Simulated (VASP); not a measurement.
# A VASP study of GdNi (PBEsol + U): structure first, properties next, part 9 of 14

Wanted: the relaxed cell of GdNi and its properties. The start is a cell from a database of measured crystal structures.

VASP 6.6.1, plane waves and PAW; the level of theory is named at each step.

Still holding for the runs below: The magnetic order is the lowest of the few collinear ones that converged above; longer or canted patterns were not tried. The k-mesh is coarse for a metal. A U on the itinerant d states of such a compound is hard to justify; it moves the bands at the Fermi level and favours large moments.

So far, largest spin moment in the PAW sphere (μB): step 2 (magnetic order: ferromagnetic) 7.01; step 3 (magnetic order: antiferromagnetic within the cell) 6.95; step 4 (magnetic order: antiferromagnetic, q = (0, 0, 1/2)) 6.96; step 6 (magnetic order: antiferromagnetic, q = (1/2, 1/2, 0)) 6.97; step 8 (full relaxation (PBEsol + U)) 7.01. The relaxed cell has a, b, c = 3.715, 10.228, 4.097 Å (conventional setting).

### Step 10. Density, ELF and potential (PBEsol + U)

Level of this step: PBEsol, DFT+U (Gd f 7 eV, Ni d 3 eV), spin-polarised from a ferromagnetic start; plane waves and PAW (Gd, Ni) (VASP).

The relaxed cell gets a fresh self-consistent run, on a basis set for its own volume, to fix the density and to check the remaining stress.

INCAR

```
SYSTEM = GdNi
PREC = Accurate
ENCUT = 450
EDIFF = 1E-06
NELM = 150
ISMEAR = 1
SIGMA = 0.2
LREAL = .FALSE.
ALGO = Normal
GGA = PS
NBANDS = 44
ISPIN = 2
MAGMOM = 7.01 7.01 -0.07 -0.07
LDAU = .TRUE.
LDAUTYPE = 2
LDAUL = 3 2
LDAUU = 7 3
LDAUJ = 0 0
LDAUPRINT = 1
LASPH = .TRUE.
LMAXMIX = 6
AMIX = 0.2
BMIX = 1E-04
AMIX_MAG = 0.8
BMIX_MAG = 1E-04
LORBIT = 11
LWAVE = .FALSE.
LCHARG = .TRUE.
ISIF = 2
LELF = .TRUE.
LVHAR = .TRUE.
```

POSCAR

```
GdNi
1.0
    1.8576797553     -5.1141178439      0.0000000000
    1.8576797553      5.1141178439      0.0000000000
    0.0000000000      0.0000000000      4.0971833396
Gd Ni
2 2
Direct
    0.8615442117      0.1384557883      0.2500000000
    0.1384557883      0.8615442117      0.7500000000
    0.5719458817      0.4280541183      0.2500000000
    0.4280541183      0.5719458817      0.7500000000
```

KPOINTS

```
Automatic mesh
0
Gamma
6 6 5
0 0 0
```

Potentials, in the order of the species: Gd and Ni (PBE family, release 64).

On the command line:

```
mpirun -np 8 vasp_std
```

Log:

```text
[banner, memory and clock lines left out]
running    8 mpi-ranks, on    1 nodes
 distrk:  each k-point on    8 cores,    1 groups
 distr:  one band on    1 cores,    8 groups

 POSCAR found type information on POSCAR GdNi
 POSCAR found :  2 types and       4 ions
 [... a notice as in an earlier step ...]

 [... a notice as in an earlier step ...]

 LDA part: xc-table for (Slater+PW92), standard interpolation
|                                                                             |
|           W    W    AA    RRRRR   N    N  II  N    N   GGGG   !!!           |
|           W    W   A  A   R    R  NN   N  II  NN   N  G    G  !!!           |
|           W    W  A    A  R    R  N N  N  II  N N  N  G       !!!           |
|           W WW W  AAAAAA  RRRRR   N  N N  II  N  N N  G  GGG   !            |
|           WW  WW  A    A  R   R   N   NN  II  N   NN  G    G                |
|           W    W  A    A  R    R  N    N  II  N    N   GGGG   !!!           |
|                                                                             |
|     The number of bands has been changed from the values supplied in        |
|     The orbitals not found in the WAVECAR file will be initialized with     |
|     random numbers, which is usually adequate. For correlated               |
|     calculations, however, you should redo the groundstate calculation.     |
|     I found NBANDS = 44. Now, NBANDS = 48.                                  |
|                                                                             |

 POSCAR, INCAR and KPOINTS ok, starting setup
 FFT: planning ... GRIDC
 FFT: planning ... GRID_SOFT
 FFT: planning ... GRID
 WAVECAR not read
 entering main loop
       N       E                     dE             d eps       ncg     rms          rms(c)
DAV:   1     0.404880714677E+03    0.40488E+03   -0.16848E+04 11816   0.513E+03
DAV:   2     0.712608418024E+02   -0.33362E+03   -0.27816E+03 11056   0.512E+02
DAV:   3    -0.585868729923E+01   -0.77120E+02   -0.73138E+02 10096   0.187E+02
DAV:   4    -0.189797409489E+02   -0.13121E+02   -0.12936E+02 13824   0.736E+01
DAV:   5    -0.217428115163E+02   -0.27631E+01   -0.27528E+01 14760   0.279E+01    0.674E+01
DAV:   6    -0.325755575995E+02   -0.10833E+02   -0.12301E+01 12528   0.149E+02    0.541E+01
DAV:   7    -0.332489223511E+02   -0.67336E+00   -0.46268E+00 14208   0.321E+01    0.516E+01
DAV:   8    -0.333202539409E+02   -0.71332E-01   -0.24067E+00 13488   0.130E+01    0.377E+01
DAV:   9    -0.337370692001E+02   -0.41682E+00   -0.26735E+00 13296   0.166E+01    0.331E+01
DAV:  10    -0.333540101229E+02    0.38306E+00   -0.34237E+00 12752   0.173E+01    0.836E+00
DAV:  11    -0.332439166479E+02    0.11009E+00   -0.48040E-01 12912   0.674E+00    0.352E+00
DAV:  12    -0.332511370693E+02   -0.72204E-02   -0.74129E-02 14544   0.139E+00    0.424E+00
DAV:  13    -0.332515124708E+02   -0.37540E-03   -0.37752E-03 12528   0.316E-01    0.419E+00
DAV:  14    -0.332512290475E+02    0.28342E-03   -0.30601E-04 14544   0.133E-01    0.402E+00
DAV:  15    -0.332512339817E+02   -0.49342E-05   -0.46242E-05 12224   0.321E-02    0.402E+00
DAV:  16    -0.332511186031E+02    0.11538E-03   -0.49783E-05  9600   0.583E-02    0.396E+00
DAV:  17    -0.332510295437E+02    0.89059E-04   -0.16168E-05 11960   0.357E-02    0.395E+00
DAV:  18    -0.332510395590E+02   -0.10015E-04   -0.17307E-04 13544   0.122E-01    0.410E+00
DAV:  19    -0.332518596330E+02   -0.82007E-03   -0.31207E-03 12680   0.553E-01    0.831E+00
DAV:  20    -0.332535421840E+02   -0.16826E-02   -0.16602E-03 12608   0.434E-01    0.116E+01
DAV:  21    -0.332551209671E+02   -0.15788E-02   -0.86794E-04 13096   0.387E-01    0.150E+01
DAV:  22    -0.332553821963E+02   -0.26123E-03   -0.61739E-04 14272   0.222E-01    0.151E+01
DAV:  23    -0.332561299504E+02   -0.74775E-03   -0.21051E-04 13528   0.170E-01    0.160E+01
DAV:  24    -0.332561678633E+02   -0.37913E-04   -0.78516E-05 12920   0.380E-02    0.161E+01
DAV:  25    -0.332562475738E+02   -0.79711E-04   -0.72037E-06 10584   0.239E-02    0.163E+01
DAV:  26    -0.332562974502E+02   -0.49876E-04   -0.28493E-06  7016   0.219E-02    0.164E+01
DAV:  27    -0.332560391001E+02    0.25835E-03   -0.25660E-05 12824   0.929E-02    0.163E+01
DAV:  28    -0.332559019141E+02    0.13719E-03   -0.38281E-05 13696   0.898E-02    0.156E+01
DAV:  29    -0.332554796407E+02    0.42227E-03   -0.12074E-04 13944   0.140E-01    0.147E+01
DAV:  30    -0.332526996067E+02    0.27800E-02   -0.19165E-03 12408   0.664E-01    0.106E+01
DAV:  31    -0.332519358992E+02    0.76371E-03   -0.10681E-03 13392   0.296E-01    0.877E+00
DAV:  32    -0.332509778153E+02    0.95808E-03   -0.80216E-04 12400   0.446E-01    0.595E+00
DAV:  33    -0.332507515802E+02    0.22624E-03   -0.65804E-04 14568   0.237E-01    0.452E+00
DAV:  34    -0.332506747714E+02    0.76809E-04   -0.14156E-04 14648   0.116E-01    0.371E+00
DAV:  35    -0.332505181244E+02    0.15665E-03   -0.28455E-04 12736   0.250E-01    0.173E+00
DAV:  36    -0.332504837435E+02    0.34381E-04   -0.24130E-04 13720   0.220E-01    0.337E-01
DAV:  37    -0.332504893429E+02   -0.55994E-05   -0.11045E-04 14712   0.727E-02    0.282E-01
DAV:  38    -0.332504898952E+02   -0.55236E-06   -0.93553E-06 13096   0.206E-02
   1 F= -.33250490E+02 E0= -.33251357E+02  d E =0.260014E-02  mag=    14.8661
```

It took 2.2 min on 8 MPI ranks of Intel Xeon 6975P-C (Granite Rapids), shared host; peak memory 1.3 GiB.

OUTCAR, selected parts (step 10):

```text
   k-points           NKPTS =     39   k-points in BZ     NKDIM =     39   number of bands    NBANDS=     48

   ENCUT  =  450.0 eV  33.07 Ry    5.75 a.u.   9.41  9.41  7.09*2*pi/ulx,y,z

   NELECT =      56.0000    total number of electrons

atom =   1  type =  1  l = 3

 onsite density matrix

spin component  1

  0.9905 -0.0000  0.0002 -0.0000 -0.0000  0.0000  0.0000
 -0.0000  0.9906 -0.0000 -0.0000  0.0000  0.0000  0.0000
  0.0002 -0.0000  0.9904  0.0000  0.0000  0.0000 -0.0000
 -0.0000 -0.0000  0.0000  0.9908 -0.0000 -0.0003  0.0000
 -0.0000  0.0000  0.0000 -0.0000  0.9903 -0.0000 -0.0001
  0.0000  0.0000  0.0000 -0.0003 -0.0000  0.9906  0.0000
  0.0000  0.0000 -0.0000  0.0000 -0.0001  0.0000  0.9904

spin component  2

  0.0025  0.0000  0.0006  0.0000 -0.0000  0.0000  0.0000
  0.0000  0.0030  0.0000 -0.0000 -0.0000  0.0000 -0.0000
  0.0006  0.0000  0.0023  0.0000  0.0000  0.0000  0.0000
  0.0000 -0.0000  0.0000  0.0024 -0.0000 -0.0005  0.0000
 -0.0000 -0.0000  0.0000 -0.0000  0.0032  0.0000  0.0006
  0.0000  0.0000  0.0000 -0.0005  0.0000  0.0033  0.0000
  0.0000 -0.0000  0.0000  0.0000  0.0006  0.0000  0.0029

 occupancies and eigenvectors

  o =  0.0018  v =  0.0000  0.0000  0.0000  0.0000  0.0000  0.0000  0.0000  0.6362 -0.0000 -0.7715  0.0000  0.0000  0.0000 -0.0000      0.0000  0.0000  0.0000  0.0000  0.0000  0.0000  0.0000  0.0000  0.0000  0.0000  0.0000  0.0000  0.0000  0.0000
  o =  0.0022  v =  0.0000  0.0000  0.0000  0.0000  0.0000  0.0000  0.0000  0.0000 -0.0000 -0.0000 -0.9252 -0.0000 -0.3796  0.0000      0.0000  0.0000  0.0000  0.0000  0.0000  0.0000  0.0000  0.0000  0.0000  0.0000  0.0000  0.0000  0.0000  0.0000
  o =  0.0024  v =  0.0000  0.0000  0.0000  0.0000  0.0000  0.0000  0.0000 -0.0000 -0.0000 -0.0000  0.0000 -0.6119  0.0000  0.7909      0.0000  0.0000  0.0000  0.0000  0.0000  0.0000  0.0000  0.0000  0.0000  0.0000  0.0000  0.0000  0.0000  0.0000
  o =  0.0030  v =  0.0000  0.0000  0.0000  0.0000  0.0000  0.0000  0.0000  0.0000 -1.0000  0.0000  0.0000 -0.0000  0.0000 -0.0000      0.0000  0.0000  0.0000  0.0000  0.0000  0.0000  0.0000  0.0000  0.0000  0.0000  0.0000  0.0000  0.0000  0.0000
  o =  0.0030  v =  0.0000  0.0000  0.0000  0.0000  0.0000  0.0000  0.0000  0.7715  0.0000  0.6362  0.0000 -0.0000 -0.0000  0.0000      0.0000  0.0000  0.0000  0.0000  0.0000  0.0000  0.0000  0.0000  0.0000  0.0000  0.0000  0.0000  0.0000  0.0000
  o =  0.0035  v =  0.0000  0.0000  0.0000  0.0000  0.0000  0.0000  0.0000  0.0000  0.0000  0.0000 -0.3796  0.0000  0.9252 -0.0000      0.0000  0.0000  0.0000  0.0000  0.0000  0.0000  0.0000  0.0000  0.0000  0.0000  0.0000  0.0000  0.0000  0.0000
  o =  0.0037  v =  0.0000  0.0000  0.0000  0.0000  0.0000  0.0000  0.0000  0.0000 -0.0000  0.0000 -0.0000  0.7909 -0.0000  0.6119      0.0000  0.0000  0.0000  0.0000  0.0000  0.0000  0.0000  0.0000  0.0000  0.0000  0.0000  0.0000  0.0000  0.0000
  o =  0.9902  v = -0.6180  0.0000  0.7862 -0.0000 -0.0000 -0.0000  0.0000  0.0000  0.0000  0.0000  0.0000  0.0000  0.0000  0.0000      0.0000  0.0000  0.0000  0.0000  0.0000  0.0000  0.0000  0.0000  0.0000  0.0000  0.0000  0.0000  0.0000  0.0000
  o =  0.9902  v =  0.0000 -0.0000 -0.0000 -0.0000 -0.9093 -0.0000 -0.4161  0.0000  0.0000  0.0000  0.0000  0.0000  0.0000  0.0000      0.0000  0.0000  0.0000  0.0000  0.0000  0.0000  0.0000  0.0000  0.0000  0.0000  0.0000  0.0000  0.0000  0.0000
  o =  0.9904  v =  0.0000  0.0000 -0.0000 -0.5837  0.0000 -0.8119 -0.0000  0.0000  0.0000  0.0000  0.0000  0.0000  0.0000  0.0000      0.0000  0.0000  0.0000  0.0000  0.0000  0.0000  0.0000  0.0000  0.0000  0.0000  0.0000  0.0000  0.0000  0.0000
  o =  0.9904  v =  0.0000  0.0000 -0.0000 -0.0000 -0.4161 -0.0000  0.9093  0.0000  0.0000  0.0000  0.0000  0.0000  0.0000  0.0000      0.0000  0.0000  0.0000  0.0000  0.0000  0.0000  0.0000  0.0000  0.0000  0.0000  0.0000  0.0000  0.0000  0.0000
[...]
o =  0.8749  v =  0.0000 -0.0000 -0.0000 -1.0000 -0.0000  0.0000  0.0000  0.0000  0.0000  0.0000      0.0000  0.0000  0.0000  0.0000  0.0000  0.0000  0.0000  0.0000  0.0000  0.0000
  o =  0.8776  v =  0.0000  0.0000  0.0000  0.0000  0.0000  1.0000  0.0000  0.0000  0.0000  0.0000      0.0000  0.0000  0.0000  0.0000  0.0000  0.0000  0.0000  0.0000  0.0000  0.0000
  o =  0.8810  v =  0.0000  0.0000  0.0000  0.0000  0.0000  0.0000  0.0000 -0.7109 -0.0000 -0.7033      0.0000  0.0000  0.0000  0.0000  0.0000  0.0000  0.0000  0.0000  0.0000  0.0000
  o =  0.8931  v =  0.0000  0.0000  0.0000  0.0000  0.0000  0.0000  0.0000 -0.0000  1.0000 -0.0000      0.0000  0.0000  0.0000  0.0000  0.0000  0.0000  0.0000  0.0000  0.0000  0.0000

atom =   4  type =  2  l = 2

 onsite density matrix

spin component  1

spin component  2

 occupancies and eigenvectors

  o =  0.8058  v =  0.0000  1.0000 -0.0000  0.0000  0.0000  0.0000  0.0000  0.0000  0.0000  0.0000      0.0000  0.0000  0.0000  0.0000  0.0000  0.0000  0.0000  0.0000  0.0000  0.0000
  o =  0.8269  v =  0.0000  0.0000  0.6173  0.0000 -0.7868  0.0000  0.0000  0.0000  0.0000  0.0000      0.0000  0.0000  0.0000  0.0000  0.0000  0.0000  0.0000  0.0000  0.0000  0.0000
  o =  0.8412  v =  0.0000  0.0000  0.0000  0.0000  0.0000  0.0000 -0.0000  0.7033 -0.0000 -0.7109      0.0000  0.0000  0.0000  0.0000  0.0000  0.0000  0.0000  0.0000  0.0000  0.0000
  o =  0.8439  v =  0.0000  0.0000  0.0000  0.0000  0.0000  0.0000 -1.0000 -0.0000 -0.0000  0.0000      0.0000  0.0000  0.0000  0.0000  0.0000  0.0000  0.0000  0.0000  0.0000  0.0000
  o =  0.8661  v =  1.0000  0.0000  0.0000  0.0000  0.0000  0.0000  0.0000  0.0000  0.0000  0.0000      0.0000  0.0000  0.0000  0.0000  0.0000  0.0000  0.0000  0.0000  0.0000  0.0000
  o =  0.8666  v =  0.0000 -0.0000 -0.7868 -0.0000 -0.6173  0.0000  0.0000  0.0000  0.0000  0.0000      0.0000  0.0000  0.0000  0.0000  0.0000  0.0000  0.0000  0.0000  0.0000  0.0000
  o =  0.8749  v =  0.0000  0.0000  0.0000 -1.0000  0.0000  0.0000  0.0000  0.0000  0.0000  0.0000      0.0000  0.0000  0.0000  0.0000  0.0000  0.0000  0.0000  0.0000  0.0000  0.0000
  o =  0.8776  v =  0.0000  0.0000  0.0000  0.0000  0.0000  1.0000  0.0000  0.0000  0.0000  0.0000      0.0000  0.0000  0.0000  0.0000  0.0000  0.0000  0.0000  0.0000  0.0000  0.0000
  o =  0.8810  v =  0.0000  0.0000  0.0000  0.0000  0.0000  0.0000 -0.0000 -0.7109  0.0000 -0.7033      0.0000  0.0000  0.0000  0.0000  0.0000  0.0000  0.0000  0.0000  0.0000  0.0000
  o =  0.8931  v =  0.0000  0.0000  0.0000  0.0000  0.0000  0.0000 -0.0000  0.0000  1.0000  0.0000      0.0000  0.0000  0.0000  0.0000  0.0000  0.0000  0.0000  0.0000  0.0000  0.0000

 E-fermi :   5.1372

 spin component 1
 k-point     1 :       0.0000    0.0000    0.0000
  band No.  band energies     occupation
    ...
     30       3.2628      1.00000
     31       3.4490      1.00000
     32       3.4894      1.00000
     33       3.6294      1.00000
     34       3.9067      1.00000
     35       5.8404     -0.00000
     36       6.0030     -0.00000
     37       6.1109     -0.00000
     38       6.8650     -0.00000
     39       7.1942     -0.00000
    ...

 k-point     2 :       0.1667   -0.0000    0.0000
  band No.  band energies     occupation
    ...
     31       3.3612      1.00000
     32       3.4954      1.00000
     33       3.7121      1.00000
     34       3.8354      1.00000
     35       4.9988      0.95690
     36       5.4957     -0.01472
     37       6.2018     -0.00000
     38       6.8934     -0.00000
     39       7.0165     -0.00000
     40       7.6914     -0.00000
    ...

  Total       -0.0760316     -0.0576714     -0.0985091      0.0000000      0.0000000      0.0000000
  in kB       -1.5647592     -1.1868996     -2.0273552      0.0000000      0.0000000      0.0000000
  external PRESSURE =      -1.5930047 kB  Pullay stress =       0.0000000 kB

 POSITION                                       TOTAL-FORCE (eV/Angst)
 -----------------------------------------------------------------------------------
      1.85768     -3.69796      1.02430         0.000000     -0.003293     -0.000000
      1.85768      3.69796      3.07289         0.000000      0.003293      0.000000
      1.85768     -0.73588      1.02430         0.000000      0.000549      0.000000
      1.85768      0.73588      3.07289         0.000000     -0.000549     -0.000000
 -----------------------------------------------------------------------------------
    total drift:                                0.000000      0.000000      0.000000

  FREE ENERGIE OF THE ION-ELECTRON SYSTEM (eV)
  ---------------------------------------------------
  free  energy   TOTEN  =       -33.2504898952 eV

  energy  without entropy=      -33.2530900391  energy(sigma->0) =      -33.25135661

[... 6 parts as in an earlier step ...]

[... 15 further parts left out ...]
```

With spin, VASP writes an ELF for each channel.

Numbers from this step:

- SCF cycles: 38
- bands: 48
- pressure: -0.1593 GPa

Valence electrons inside each PAW sphere by angular momentum. Sphere charges, by row:

```csv
atom,s (e),p (e),d (e),f (e),tot (e)
Gd1,2.07,5.578,0.611,6.947,15.21
Gd2,2.07,5.578,0.611,6.947,15.21
Ni3,0.584,0.309,8.549,0,9.441
Ni4,0.584,0.309,8.549,0,9.441
```

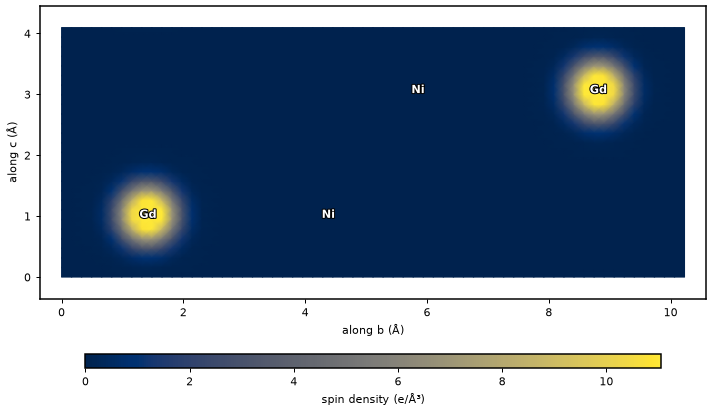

Spin density in the bc plane of the conventional cell at fractional x = 0.000, with atoms of Gd and Ni within 0.2 Å of it.

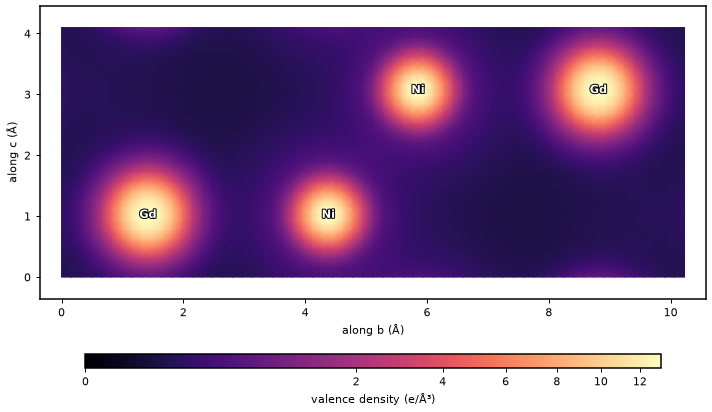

Valence density in the bc plane of the conventional cell at fractional x = 0.000, with atoms of Gd and Ni within 0.2 Å of it. It is the smooth field of the valence electrons, not physical close to the nuclei. The colour scale is stretched toward low values.

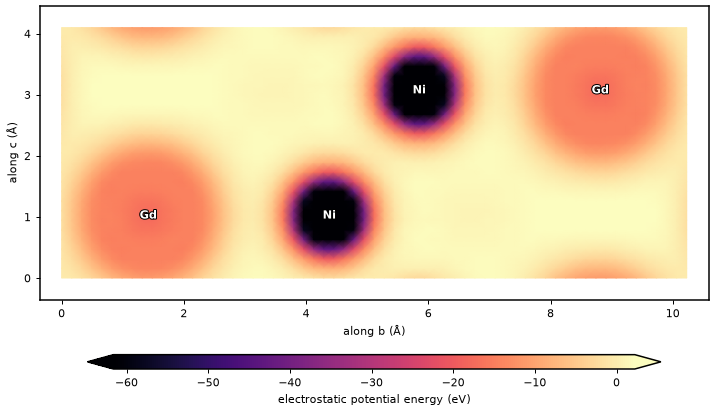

Electrostatic potential energy in the bc plane of the conventional cell at fractional x = 0.000, with atoms of Gd and Ni within 0.2 Å of it. With pseudopotentials it is smooth inside the atoms' cores, unlike the true potential.

In this run the pressure is -0.16 GPa, small enough to go on.

(Part 9 of 14 ends here.)

[Lines on the potential files, build, host, timing and source positions are cut from VASP's logs without a mark.]

[Logs are printed without paths, hosts, clocks, repeated set-up lines and the standing remarks that a program may print on its own settings, such as how far it seeks lower states.]

[Hosts, paths, dates, database ids (printed as entryN), source tags and the programs' standing remarks are cut or masked in the printed files.]

[A measured line is paired with the nearest computed mode of its activity, which favours agreement.]

[In band tables of VASP the shares of atoms and orbitals are scaled to a sum of 1 inside the atoms' spheres.]
